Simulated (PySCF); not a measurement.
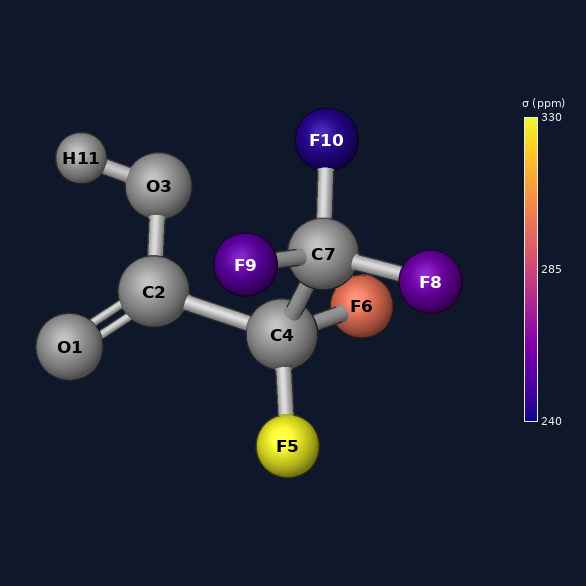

Atoms are coloured by their isotropic NMR shieldings (F only, the others grey). Geometry: a frame of a GFN2-xTB molecular-dynamics simulation, not a minimum. Properties computed with GIAO PBE0/pcSseg-1 NMR shielding, non-relativistic, gas phase (PySCF 2.14.0).

Give the isotropic NMR shieldings of the F atoms atom by atom.

| atom | σ (ppm) |
| --- | --- |
| F5 | 328.3 |
| F6 | 298.4 |
| F8 | 258.9 |
| F9 | 255.3 |
| F10 | 243.8 |

Cost: the PBE0/pcSseg-1 NMR shielding run behind this (11 atoms in its input) took 54 s on one thread (processor not recorded).
